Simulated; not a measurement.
# Simulated STM of Cr monolayer on Mo(100), started antiferromagnetic

Wanted: filled- and empty-state images of Cr monolayer on Mo(100), started antiferromagnetic.

Method: plane-wave DFT, PBE, built-in PAW, in the first sound run; inputs show where later runs differ.

In doubt: warnings of the run leave room for a lower electronic state, so energies may not be the lowest and differences between runs may mislead.

### Step 1. Set-up

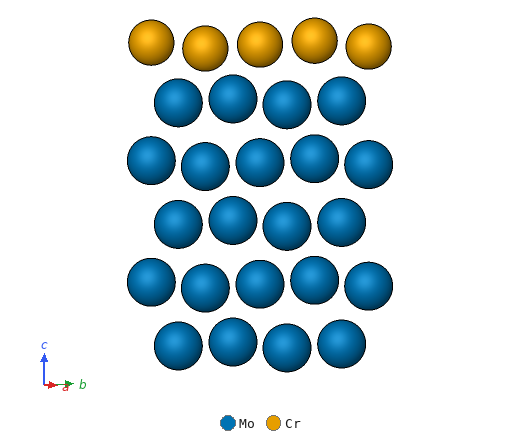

Start, viewed from the side, with the c axis up; molybdenum blue, chromium orange. Some periodic images of atoms are drawn too.

The cell holds 12 atoms: 10 Mo and 2 Cr. Cell: a = 4.455 Å, b = 4.455 Å, c = 24.783 Å, α = 90.0°, β = 90.0°, γ = 90.0°. Vacuum lies along c.

### Step 2. Relaxing the slab

The structure is relaxed first, because levels and dipoles at a surface follow the positions of the outer atoms.

The input, input.yaml:

```yaml
crystal:
  lattice:
    - [4.4547727215, 0.0, 0.0]
    - [0.0, 4.4547727215, 0.0]
    - [0.0, 0.0, 24.7829545455]
  atoms:
    - { symbol: Mo, position: [0.0, 0.5, 0.3429776698] }
    - { symbol: Mo, position: [0.5, 0.0, 0.3429776698] }
    - { symbol: Mo, position: [0.0, 0.0, 0.4065294145] }
    - { symbol: Mo, position: [0.5, 0.5, 0.4065294145] }
    - { symbol: Mo, position: [0.0, 0.5, 0.4700811592] }
    - { symbol: Mo, position: [0.5, 0.0, 0.4700811592] }
    - { symbol: Mo, position: [0.0, 0.0, 0.5336329038] }
    - { symbol: Mo, position: [0.5, 0.5, 0.5336329038] }
    - { symbol: Mo, position: [0.0, 0.5, 0.5971846485] }
    - { symbol: Mo, position: [0.5, 0.0, 0.5971846485] }
    - { symbol: Cr, position: [0.0, 0.0, 0.6570223302], spin: 3.0 }
    - { symbol: Cr, position: [0.5, 0.5, 0.6570223302], spin: -3.0 }
magnetization:
  spin_polarized: true
kpoints:
  mp_grid: { grid: [6, 6, 1] }
hamiltonian:
  xc: pbe
scf:
  occupations: { method: fermi_dirac, width: 0.1 }
  convergence: { dr2_threshold: 1.0e-08 }
efield:
  axis: 3
  dipole_correction: true
  ramp_position: 0.97
  ramp_width: 0.06
relax:
  f_tol: 0.015
  max_steps: 90
  constraints: [{ sites: [0, 1, 2, 3] }]
output:
  write_potential: true
  write_density: true
  volumetric_format: npy
```

Launch:

```
$ dft run input.yaml --threads 4 --pin off --max-ram 6144MiB --backend cpu --events-out ev --progress --plain --runs-dir out
```

Numbers of over 12 decimals in the logs are rounded to 6 here.

Output:

```text
Engine: dft, aarch64-unknown-linux-gnu
Pseudopotentials: kind: paw
Pseudopotential: Mo, paw, valence charge 14, recommended cutoff 420 eV (normal), Mo.paw
Pseudopotential: Cr, paw, valence charge 14, recommended cutoff 420 eV (normal), Cr.paw
Functional definition: PBE
  parameter kappa = 0.804
  parameter beta = 0.066725
  exchange = pbe_x(kappa = kappa, mu = beta*pi^2/3)
  correlation = pbe_c(beta = beta)
Crystal: 12 atoms, lattice volume = 491.818 Å³
Basis set: ecut = 420 eV, 9675 PW (Γ), exchange–correlation on 60×60×360 points (8 copies of the dense FFT grid, shifted against one another)
Bands: 105, of which v1, the nominal top of the filled ones, is band 84 counted from 1 (83 counted from 0)
Symmetry: 8 space group operations
k-points: 10 of 36
Non-local potential: Mo, projectors of the file, l = 0: 3, l = 1: 2, l = 2: 2, l = 3: 1
Non-local potential: Cr, projectors of the file, l = 0: 3, l = 1: 2, l = 2: 3, l = 3: 1
PAW form: soft (Blöchl's): semilocal exchange-correlation on the pseudo side does not see the compensation charge
PAW one-centre angular grid: Mo, 590 points (default); XC on 64 Gauss nodes
PAW one-centre angular grid: Cr, 590 points (default); XC on 64 Gauss nodes
Initial density: superposition of atomic densities (neutral atoms: chi_scale 0, normalization atom)
Starting moments: Σ|m| = 6 μB on 2 of 12 sites
Initial wavefunctions: pseudopotential atomic-orbital guess
Functional: x = pbe(κ = 0.804, μ = 0.219515), c = pbe(β = 0.066725)
SCF iter   1: F=—  HF=-56316.825993 eV  |F-HF|=—  |Δ(HF+E_count)|=         —  Δρ=3.92e-2 (↑3.92e-2 ↓3.92e-2)  dr2=1.23e2  dr2_m=1.13e-1  M=-0.000 μB ∫|m|=5.697 μB  β_m=0.30  ethr=3.10e-3  p=-0.000 e·Å  D=-2.48e-7 V/Å  ΔV_dip=0.00 eV  dr2_dipole=1.20e1  V_vac-E_F(+/−)=6.16/6.16 eV  ⟨swp⟩=9.4  Hψ=10329  notcnv=0
Mixer restart at iter 1: flushing history
efield: sawtooth ramp at fractional position 0.9700 (set: `efield.ramp_position`, or a place that a band, a saddle search or an elastic batch's reference lends), width 0.0600; the density the first Hamiltonian is built on has a dipole p = -0.000 e·Å; the dipole correction subtracts the counter field D = -2.48e-7 V/Å, which shifts the + side's vacuum level by +0.00 eV against the − side's; the planar-averaged density in the ramp window peaks in size at 3.3e-6 e/Å³
preconditioner: auto → LDOS  [metal: Δε(μ)=0.012 eV  Ē_g=4.396 eV  σ=0.100 eV  W_gap=0.03  n_scr=112 (ndim 8)  ℏωp=14.2 eV  f_vac=0.540  D(μ)=15.13/eV (n_scr^D=114)]
spin=Collinear: LDOS preconditioning applied to the charge; magnetization (m = ρ↑ − ρ↓) channel mixes plain (no charge-response kernel on spin).
SCF iter   2: F=—  HF=-56309.718511 eV  |F-HF|=—  |Δ(HF+E_count)|=    7.11e0  Δρ=2.20e-2 (↑2.20e-2 ↓2.20e-2)  dr2=4.25e1  dr2_m=1.22e-2  M=0.002 μB ∫|m|=5.870 μB  β_m=0.48  ethr=3.10e-3  p=-0.068 e·Å  D=-2.51e-2 V/Å  ΔV_dip=0.62 eV  dr2_dipole=2.96e0  V_vac-E_F(+/−)=5.69/5.07 eV  ⟨swp⟩=3.2  Hψ=4473  notcnv=0
density mixer auto → msr1: a metal under ldos (density of states about μ 2.27 of a free-electron gas's, 112 screened modes)
SCF iter   3: F=—  HF=-56306.988544 eV  |F-HF|=—  |Δ(HF+E_count)|=    2.73e0  Δρ=6.08e-3 (↑6.07e-3 ↓6.08e-3)  dr2=1.52e0  dr2_m=2.33e-2  M=0.001 μB ∫|m|=6.108 μB  β_m=0.58  ethr=3.10e-3  p=-0.104 e·Å  D=-3.84e-2 V/Å  ΔV_dip=0.95 eV  dr2_dipole=8.80e-1  V_vac-E_F(+/−)=4.58/3.63 eV  ⟨swp⟩=5.9  Hψ=7213  notcnv=0
SCF iter   4: F=—  HF=-56307.065290 eV  |F-HF|=—  |Δ(HF+E_count)|=   7.67e-2  Δρ=3.25e-3 (↑3.25e-3 ↓3.24e-3)  dr2=2.08e-1  dr2_m=1.59e-2  M=0.001 μB ∫|m|=6.188 μB  β_m=0.74  ethr=9.02e-4  p=-0.049 e·Å  D=-1.81e-2 V/Å  ΔV_dip=0.45 eV  dr2_dipole=5.60e-2  V_vac-E_F(+/−)=4.34/3.89 eV  ⟨swp⟩=3.6  Hψ=2994  notcnv=0
SCF iter   5: F=—  HF=-56307.115759 eV  |F-HF|=—  |Δ(HF+E_count)|=         —  Δρ=3.09e-3 (↑3.08e-3 ↓3.09e-3)  dr2=6.62e-2  dr2_m=3.84e-2  M=-0.001 μB ∫|m|=6.519 μB  β_m=0.74  ethr=1.24e-4  p=-0.012 e·Å  D=-4.53e-3 V/Å  ΔV_dip=0.11 eV  dr2_dipole=1.62e-2  V_vac-E_F(+/−)=4.07/3.96 eV  ⟨swp⟩=2.5  Hψ=3177  notcnv=0
SCF iter   6: F=—  HF=-56307.116497 eV  |F-HF|=—  |Δ(HF+E_count)|=   7.38e-4  Δρ=1.85e-3 (↑1.85e-3 ↓1.80e-3)  dr2=5.45e-2  dr2_m=1.14e-2  M=0.002 μB ∫|m|=6.610 μB  β_m=0.87  ethr=3.94e-5  p=-0.003 e·Å  D=-1.10e-3 V/Å  ΔV_dip=0.03 eV  dr2_dipole=1.93e-2  V_vac-E_F(+/−)=4.03/4.01 eV  ⟨swp⟩=2.0  Hψ=2710  notcnv=0
SCF iter   7: F=—  HF=-56307.117017 eV  |F-HF|=—  |Δ(HF+E_count)|=   5.20e-4  Δρ=9.28e-4 (↑9.28e-4 ↓9.20e-4)  dr2=4.47e-2  dr2_m=2.16e-4  M=-0.001 μB ∫|m|=6.629 μB  β_m=0.66  ethr=3.24e-5  p=-0.002 e·Å  D=-5.84e-4 V/Å  ΔV_dip=0.01 eV  dr2_dipole=2.32e-3  V_vac-E_F(+/−)=4.01/4.00 eV  ⟨swp⟩=2.3  Hψ=3165  notcnv=0
SCF iter   8: F=—  HF=-56307.113489 eV  |F-HF|=—  |Δ(HF+E_count)|=   3.53e-3  Δρ=1.24e-4 (↑1.20e-4 ↓1.24e-4)  dr2=1.73e-3  dr2_m=2.83e-5  M=0.001 μB ∫|m|=6.641 μB  β_m=0.69  ethr=2.66e-5  p=-0.003 e·Å  D=-9.58e-4 V/Å  ΔV_dip=0.02 eV  dr2_dipole=9.34e-4  V_vac-E_F(+/−)=4.01/3.99 eV  ⟨swp⟩=1.9  Hψ=2630  notcnv=0
SCF iter   9: F=—  HF=-56307.113302 eV  |F-HF|=—  |Δ(HF+E_count)|=   1.88e-4  Δρ=5.88e-5 (↑5.51e-5 ↓5.88e-5)  dr2=3.44e-4  dr2_m=1.95e-6  M=0.000 μB ∫|m|=6.641 μB  β_m=0.70  ethr=1.03e-6  p=-0.004 e·Å  D=-1.40e-3 V/Å  ΔV_dip=0.03 eV  dr2_dipole=1.76e-4  V_vac-E_F(+/−)=4.01/3.98 eV  ⟨swp⟩=2.5  Hψ=3032  notcnv=0
SCF iter  10: F=—  HF=-56307.113300 eV  |F-HF|=—  |Δ(HF+E_count)|=   1.87e-6  Δρ=1.94e-5 (↑1.94e-5 ↓1.76e-5)  dr2=1.28e-5  dr2_m=3.76e-7  M=0.001 μB ∫|m|=6.642 μB  β_m=0.75  ethr=2.05e-7  p=-0.005 e·Å  D=-1.79e-3 V/Å  ΔV_dip=0.04 eV  dr2_dipole=2.25e-7  V_vac-E_F(+/−)=4.02/3.97 eV  ⟨swp⟩=1.9  Hψ=2559  notcnv=0
SCF iter  11: F=—  HF=-56307.113303 eV  |F-HF|=—  |Δ(HF+E_count)|=   2.91e-6  Δρ=8.33e-6 (↑7.09e-6 ↓8.33e-6)  dr2=1.86e-6  dr2_m=9.53e-8  M=0.000 μB ∫|m|=6.643 μB  β_m=0.71  ethr=7.59e-9  p=-0.005 e·Å  D=-1.84e-3 V/Å  ΔV_dip=0.05 eV  dr2_dipole=2.78e-7  V_vac-E_F(+/−)=4.02/3.97 eV  ⟨swp⟩=2.3  Hψ=3429  notcnv=0
SCF iter  12: F=—  HF=-56307.113303 eV  |F-HF|=—  |Δ(HF+E_count)|=   1.24e-7  Δρ=3.87e-6 (↑3.87e-6 ↓3.18e-6)  dr2=1.81e-7  dr2_m=4.30e-8  M=0.000 μB ∫|m|=6.643 μB  β_m=0.72  ethr=1.11e-9  p=-0.005 e·Å  D=-1.89e-3 V/Å  ΔV_dip=0.05 eV  dr2_dipole=7.77e-9  V_vac-E_F(+/−)=4.02/3.97 eV  ⟨swp⟩=2.2  Hψ=2970  notcnv=0
SCF iter  13: F=—  HF=-56307.113303 eV  |F-HF|=—  |Δ(HF+E_count)|=   7.56e-8  Δρ=1.31e-6 (↑1.31e-6 ↓1.09e-6)  dr2=2.05e-8  dr2_m=3.56e-9  M=0.000 μB ∫|m|=6.643 μB  β_m=0.77  ethr=1.08e-10  p=-0.005 e·Å  D=-1.93e-3 V/Å  ΔV_dip=0.05 eV  dr2_dipole=1.05e-9  V_vac-E_F(+/−)=4.02/3.97 eV  ⟨swp⟩=2.8  Hψ=4106  notcnv=0
[...]
SCF iter   3: F=—  HF=-56307.306455 eV  |F-HF|=—  |Δ(HF+E_count)|=   3.63e-6  Δρ=7.09e-5 (↑7.06e-5 ↓7.09e-5)  dr2=4.85e-5  dr2_m=1.72e-5  M=0.000 μB ∫|m|=3.716 μB  β_m=0.68  ethr=5.87e-7  p=-0.008 e·Å  D=-3.01e-3 V/Å  ΔV_dip=0.07 eV  dr2_dipole=1.96e-6  V_vac-E_F(+/−)=4.00/3.93 eV  ⟨swp⟩=1.9  Hψ=2403  notcnv=0
SCF iter   4: F=—  HF=-56307.306450 eV  |F-HF|=—  |Δ(HF+E_count)|=   5.02e-6  Δρ=3.50e-5 (↑3.50e-5 ↓3.47e-5)  dr2=5.48e-6  dr2_m=4.97e-6  M=0.000 μB ∫|m|=3.719 μB  β_m=0.84  ethr=2.89e-8  p=-0.008 e·Å  D=-3.00e-3 V/Å  ΔV_dip=0.07 eV  dr2_dipole=4.90e-7  V_vac-E_F(+/−)=4.00/3.93 eV  ⟨swp⟩=2.7  Hψ=3032  notcnv=0
SCF iter   5: F=—  HF=-56307.306451 eV  |F-HF|=—  |Δ(HF+E_count)|=   1.37e-6  Δρ=3.02e-5 (↑2.99e-5 ↓3.02e-5)  dr2=6.57e-6  dr2_m=3.26e-6  M=0.000 μB ∫|m|=3.723 μB  β_m=0.92  ethr=3.26e-9  p=-0.008 e·Å  D=-3.01e-3 V/Å  ΔV_dip=0.07 eV  dr2_dipole=4.84e-7  V_vac-E_F(+/−)=4.00/3.93 eV  ⟨swp⟩=3.0  Hψ=4080  notcnv=0
SCF iter   6: F=—  HF=-56307.306451 eV  |F-HF|=—  |Δ(HF+E_count)|=   8.56e-7  Δρ=4.32e-6 (↑4.00e-6 ↓4.32e-6)  dr2=3.73e-7  dr2_m=5.69e-8  M=0.000 μB ∫|m|=3.726 μB  β_m=0.95  ethr=3.26e-9  p=-0.008 e·Å  D=-3.01e-3 V/Å  ΔV_dip=0.07 eV  dr2_dipole=1.58e-7  V_vac-E_F(+/−)=4.00/3.93 eV  ⟨swp⟩=2.2  Hψ=3555  notcnv=0
SCF iter   7: F=—  HF=-56307.306451 eV  |F-HF|=—  |Δ(HF+E_count)|=   5.72e-8  Δρ=2.26e-6 (↑1.80e-6 ↓2.26e-6)  dr2=6.75e-8  dr2_m=1.08e-8  M=0.000 μB ∫|m|=3.726 μB  β_m=0.88  ethr=2.22e-10  p=-0.008 e·Å  D=-3.01e-3 V/Å  ΔV_dip=0.07 eV  dr2_dipole=6.55e-9  V_vac-E_F(+/−)=4.00/3.93 eV  ⟨swp⟩=3.6  Hψ=4399  notcnv=0
SCF iter   8: F=—  HF=-56307.306451 eV  |F-HF|=—  |Δ(HF+E_count)|=   8.51e-9  Δρ=1.76e-6 (↑1.76e-6 ↓1.31e-6)  dr2=9.62e-9  dr2_m=9.66e-9  M=0.000 μB ∫|m|=3.727 μB  β_m=0.94  ethr=4.02e-11  p=-0.008 e·Å  D=-3.01e-3 V/Å  ΔV_dip=0.07 eV  dr2_dipole=2.53e-9  V_vac-E_F(+/−)=4.00/3.93 eV  ⟨swp⟩=2.4  Hψ=4316  notcnv=0
SCF iter   9: F=-56307.306451 eV  HF=-56307.306451 eV  |F-HF|=9.68e-10  |Δ(HF+E_count)|=   4.33e-9  Δρ=5.60e-7 (↑2.87e-7 ↓5.60e-7)  dr2=1.47e-9  dr2_m=6.88e-10  M=0.000 μB ∫|m|=3.726 μB  ethr=5.72e-12  p=-0.008 e·Å  D=-3.01e-3 V/Å  ΔV_dip=0.07 eV  dr2_dipole=1.43e-10  V_vac-E_F(+/−)=4.00/3.93 eV  ⟨swp⟩=6.3  Hψ=13386  notcnv=0
SCF 6 converged in 9 iterations: F = -56307.306451 eV  dr2 = 1.47e-9
relax step   6: F+E_penalty+E_count = -56307.30645071 eV  Δ(F+E_penalty+E_count) = -3.742e-4 eV  max|allowed force component| = 3.014e-3 eV/Å  Δτ_max = 0.0056 Å  (9 SCF iters, accepted)
NSCF: frozen V_eff on 10 k-points
the band table was solved once a step of the walk had ended and its energy, with any forces and stress, was formed, with the checks that follow a solve (9498 applications of the Hamiltonian). They found nothing against the state; the energy, forces and stress were not computed again (output.eigenvalues in the input reference)
WARN: The output density's exchange-correlation potential varies sharply where the density is thin. Do not read a vacuum level from v_tot or v_xc, or from such a field of the output density. On a cell that repeats whose density bears no net charge and no dipole along the vacuum's axis use v_es (v_loc + v_h of the components); under efield.dipole_correction with no amplitude use v_es + v_field, which holds any externa [...]
WARN: an SCF from ferromagnetic starting moments (0.00, 0.00, 0.00, 0.00, 0.00, 0.00, 0.00, 0.00, 0.00, 0.00, -3.00, -3.00 Bohr magnetons, atom by atom) was not made, by what the run has read of turns of its moments that order reads lower: the deck asks for what bars it, or types moments that do (magnetization.spin_polarized, in the input reference, names some of the keys), or the run goes by scf.lower_state_search: light, the default, which as a rule tries one only behind a close that has lost an order of both signs, or on which an open d or half-filled 4f shell of a PAW file has lost a moment that was set nearer to Hund's than to what is left; [rest of the remark cut]
SCF converged after 9 iterations
Magnetization: 0.0003 μB (84.0002 up, 83.9998 down)
Absolute magnetization: 3.7412 μB (∫|ρ↑−ρ↓|, with the PAW one-centre terms)
Spin contamination: 1.2285 ħ² per cell (⟨S²⟩ above its minimum at these occupations)
Per-site moments (μB) at R_I (Å): [(-3.739072213871256e-5, 1.125292), (-3.739072213885605e-5, 1.125292), (0.020037, 1.125292), (-0.020007, 1.125292), (-8.764610719739733e-6, 1.118933), (-8.764610719983755e-6, 1.118933), (0.018316, 1.118934), (-0.018268, 1.118933), (-3.748461888840184e-5, 1.048374), (-3.748461888851483e-5, 1.048374), (1.466363, 1.048374), (-1.465951, 1.048382)]
Free energy (F): -56307.306451 eV
Harris-Foulkes:  -56307.306451 eV  (|F-HF|=9.68e-10)
Internal energy: -56306.835738 eV  (E = F + TS)
E sigma→0 (E₀):  -56307.071094 eV
Entropy (-TS):   -0.470713 eV (-39.226 meV/atom)
Fermi energy:    5.145168 eV
Dipole field:    D = -0.003021 V/Å  (p = -0.008212 e·Å, saw-weighted, corrected)
Work function:   Φ+ = 4.0032 eV   Φ− = 3.9283 eV
Levels:          The Fermi level and band energies are counted from a zero that moves with the ramp; work functions are not
--- Per-component energies (eV) ---
  E_band       = -3419.032299
  E_kinetic    = 5080.861670
  E_local      = -221390.551756  (includes V_loc(G=0)·N_el)
  E_nonlocal   = 1596.294844
  E_hartree    = 107925.630681
  E_xc         = -2102.610998
  E_vxc        = -2630.512635  (∫ρ·V_xc dr)
  E_paw        = -34407.643069  (= ΣΔE_a)
  E_vpaw       = -1926.392482  (= ΣTr[D̂ρ^β])
  E_aug_tail   = 0.001182  (compensation charges beyond the density's cutoff)
  E_efield     = 0.000012  (sawtooth field / dipole correction)
  E_vefield    = 0.002788  (∫n·V_field dr)
  E_ewald      = 86991.181696
  E_smearing   = -0.470713  (= −TS)
  E_closure    = 0.000000  (closes the sum)
  Σ components = -56307.306451   (vs F -56307.306451, Δ=0.00e0)
--- Forces (eV/Å), atoms counted from 1 ---
  atom   1  Mo     0.00000000     0.00000000     1.55874112
  atom   2  Mo     0.00000000     0.00000000     1.55874112
  atom   3  Mo    -0.00000000     0.00000000    -1.55863904
  atom   4  Mo    -0.00000000     0.00000000    -1.55866638
  atom   5  Mo     0.00000000     0.00000000     0.00000341
  atom   6  Mo     0.00000000     0.00000000     0.00000341
  atom   7  Mo     0.00000000     0.00000000     0.00261148
  atom   8  Mo    -0.00000000     0.00000000     0.00272769
  atom   9  Mo     0.00000000     0.00000000    -0.00010198
  atom  10  Mo     0.00000000     0.00000000    -0.00010198
  atom  11  Cr    -0.00000000     0.00000000    -0.00228039
  atom  12  Cr    -0.00000000     0.00000000    -0.00301359
  max |Σ_I F_I| component: 2.49e-5 eV/Å
--- Band table (eV; the first three rows and the last of 20) ---
  k-point 0 ↑: bands = [... 80 lower, 4.8439, 5.0590, 5.0590, 5.0930, 5.5314, 5.5575, 5.5575, 5.6339, ... 17 higher]
  k-point 1 ↑: bands = [... 80 lower, 4.8682, 5.0442, 5.0675, 5.1216, 5.3732, 5.4386, 5.6911, 5.8437, ... 17 higher]
  k-point 2 ↑: bands = [... 80 lower, 4.6833, 4.7330, 4.8949, 5.0295, 5.2293, 5.3175, 5.4353, 5.6260, ... 17 higher]
  k-point 9 ↓: bands = [... 80 lower, 4.7096, 4.7771, 5.1428, 5.1428, 5.5650, 5.5650, 5.7120, 5.8024, ... 17 higher]
--- Relaxed structure (6 steps of the walk, 6 accepted, 0 SCFs on fresh bases) ---
  F+E_penalty+E_count = -56307.30645071 eV   max|allowed force component| = 3.014e-3 eV/Å
  atoms:
    - { symbol: Mo, position: [0.0, 0.5, 0.3429776698] }
    - { symbol: Mo, position: [0.5, 0.0, 0.3429776698] }
    - { symbol: Mo, position: [0.0, 0.0, 0.406529] }
    - { symbol: Mo, position: [0.5, 0.5, 0.406529] }
    - { symbol: Mo, position: [0, 0.5, 0.470600] }
    - { symbol: Mo, position: [0.5, 0.0, 0.470600] }
    - { symbol: Mo, position: [0, 0.0, 0.533068] }
    - { symbol: Mo, position: [0.5, 0.5, 0.533068] }
    - { symbol: Mo, position: [0, 0.5, 0.599378] }
    - { symbol: Mo, position: [0.5, 0.0, 0.599378] }
    - { symbol: Cr, position: [0, 0.0, 0.648764] }
    - { symbol: Cr, position: [0.5, 0.5, 0.648766] }
```

Elapsed: 13 min, on 4 threads of Arm Neoverse N1, shared host; peak memory 1.8 GiB; 52 min of CPU time.

Relaxation path:

```tsv
step	energy less that of the first step (eV)	largest force component (eV/Å)
1	0.0000	0.5697
2	-0.0544	0.9464
3	-0.1290	0.5176
4	-0.1791	0.3711
5	-0.1928	0.0650
6	-0.1931	0.0030
```

Forces are held to the 8 operations that the run works with; a distortion that breaks them can't arise in this run.

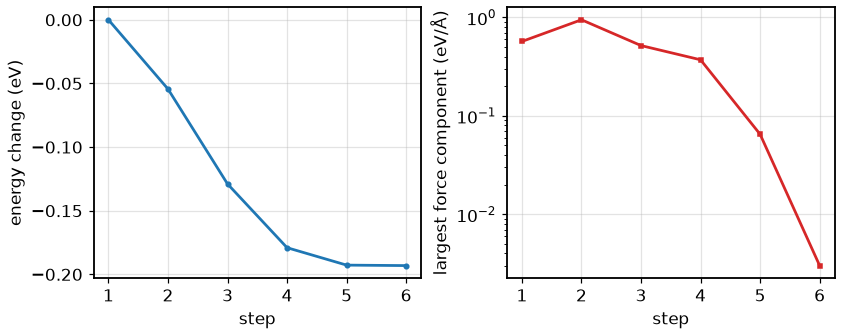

Energy and largest force along the relaxation.

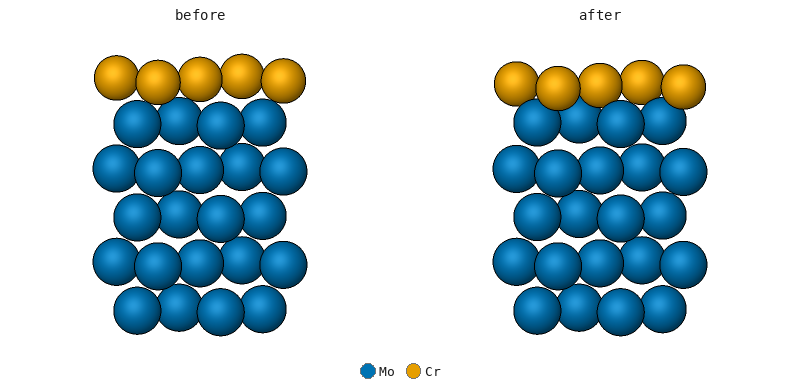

The structure before and after the relaxation, drawn at the same scale.

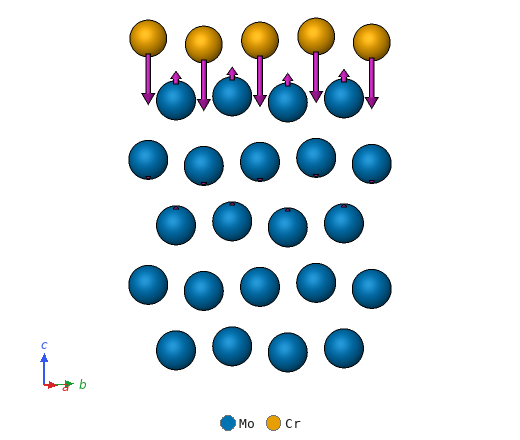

Displacements in the relaxation, exaggerated; the longest in the cell stands for 0.20 Å. Some periodic images of atoms are drawn too.

The atoms that moved most (Å):

```tsv
atom	dx	dy	dz	length
Cr11	0.000	0.000	-0.205	0.205
Cr12	0.000	0.000	-0.205	0.205
Mo9	0.000	0.000	0.054	0.054
Mo10	0.000	0.000	0.054	0.054
Mo8	0.000	0.000	-0.014	0.014
Mo7	0.000	0.000	-0.014	0.014
Mo5	0.000	0.000	0.013	0.013
Mo6	0.000	0.000	0.013	0.013
```

This step gave:

```
energy at zero smearing        : -56307.0711 eV
work function, upper face      : 4.003 eV
work function, lower face      : 3.928 eV
dipole along the normal        : -0.008212 e·Å
step between the vacuum levels : 0.07489 eV
```

Site moment by atom:

```tsv
atom	site moment (μB)
Mo1	0.00
Mo2	0.00
Mo3	0.02
Mo4	-0.02
Mo5	0.00
Mo6	0.00
Mo7	0.02
Mo8	-0.02
Mo9	0.00
Mo10	0.00
Cr11	1.47
Cr12	-1.47
```

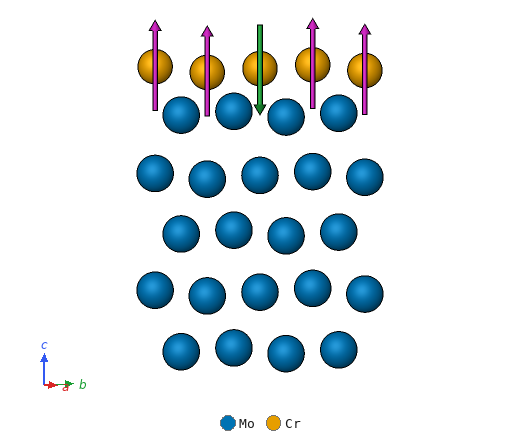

Site moment as arrows, the longest 1.47 μB. Up and down stand for the sign. Arrows give size and sign along the axis of quantisation, drawn up and down the page. The two directions have two colours. Some periodic images of atoms are drawn too.

The relaxation took 6 steps and lowered the energy by 0.19 eV; the largest force on the free atoms ends at 0.0030 eV/Å.

The work function of the upper face is 4.00 eV.

(Part 1 of 3 ends here.)

[Logs are printed without paths, hosts, clocks, repeated set-up lines and the standing remarks that a program may print on its own settings, such as how far it seeks lower states.]

[Hosts, paths, dates, database ids (printed as entryN), source tags and the programs' standing remarks are cut or masked in the printed files.]
